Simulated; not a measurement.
**C2H8OSi: density, localisation and related maps**

```tsv
atom	x (Å)	y (Å)	z (Å)
Si	0.4084	0.6039	1.9292
O	0.4304	0.5108	0.2904
C	-0.3472	-0.4280	-0.4289
C	-0.1017	-0.2514	-1.9060
H	-0.3774	0.7567	-2.2214
H	-0.9633	0.9056	2.4280
H	1.3404	1.6923	2.3029
H	0.8449	-0.6825	2.5425
H	-0.0817	-1.4477	-0.1185
H	-1.4119	-0.2833	-0.2004
H	0.9532	-0.4076	-2.1394
H	-0.6942	-0.9689	-2.4785
```

The reactant side of a reaction path; geometry: PBE0-D4/def2-TZVP.

All numbers below come from an electronic-structure code, RKS PBE0-D4/def2-TZVPP.

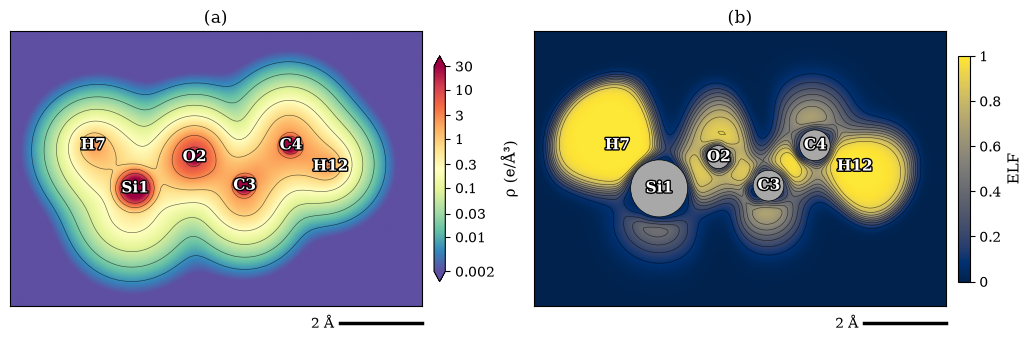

Figure 1. (a) electron density; (b) electron localisation function on the plane of atoms Si1, O2 and C3. Grey discs cover the atomic cores in the ELF map.

What does the map show?

Answer.
- The section cuts through Si, O, C and H sites.
- C–O (1.42 Å): ρ is about 2 e/Å³ halfway, with its minimum of 1.7 e/Å³ about 0.5 Å from C; the ELF peaks at about 0.85 between the atoms (a polar covalent bond).
- C–C (1.51 Å): ρ is about 1.7 e/Å³ halfway; the ELF peaks at about 1 between the atoms, as expected for localised, covalent bonding.
- Si–O (1.64 Å): the density is about 1.2 e/Å³ at the midpoint; the ELF peaks at about 0.90 between the atoms; a polar covalent bond.
- C–H (1.09 Å): ρ is about 2 e/Å³ halfway; the ELF climbs to about 1 towards the hydrogen, as it does in any bond to H (a covalent bond by its length).
- Si–H (1.48 Å): ρ at the midpoint is about 0.83 e/Å³; the ELF climbs to about 1 towards the hydrogen.
- The ELF also peaks beside O2, away from the bonds: lone-pair regions.

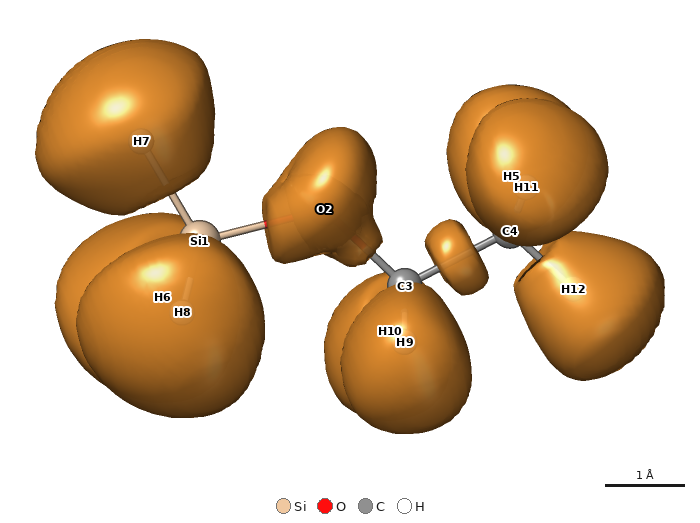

Figure 2. Isosurface of the ELF at 0.75 (orange), seen across its widest extent. Core shells and regions of very low density are left out.

What do the ELF domains correspond to?

Answer. The surface consists of one region between bonded C–C atoms (shared pairs), eight regions around hydrogen nuclei and one region on O in which the atom's valence shell and bonds are merged.

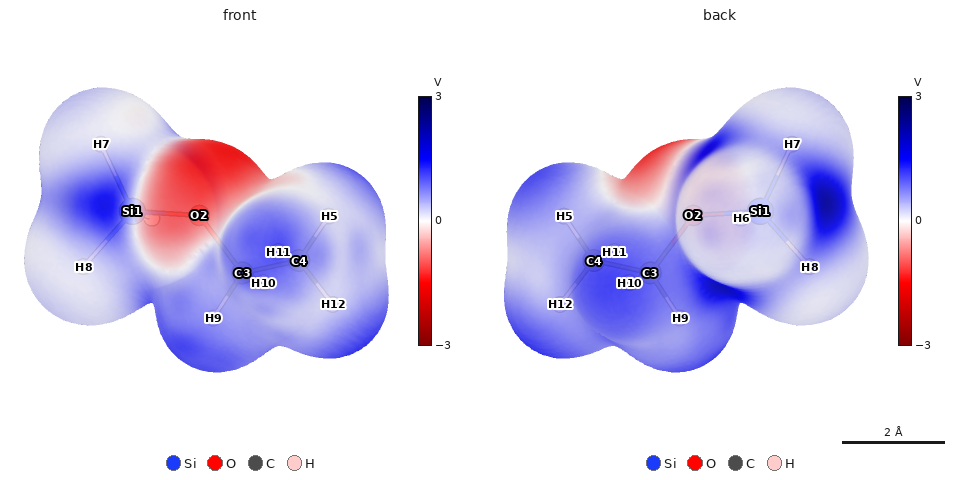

Figure 3. The electrostatic potential painted on the density surface at 0.004 e/bohr³, seen from the front and from behind; red is negative and blue positive.

Where is the surface potential most negative and most positive?

Answer. The most negative region (about −1.4 V) lies over O2, the most positive (about +2.0 V) over Si1. O2 is a likely acceptor of a hydrogen bond.

Run time: the PBE0-D4/def2-TZVPP run behind this (12 atoms in its input) took 2.5 s on 4 threads of Arm Neoverse V1. Launch command: `dft run in.yaml --threads 4 --pin off --events-out ev --progress --plain --max-ram 9574MiB`. The host was shared, and the program was a development build.
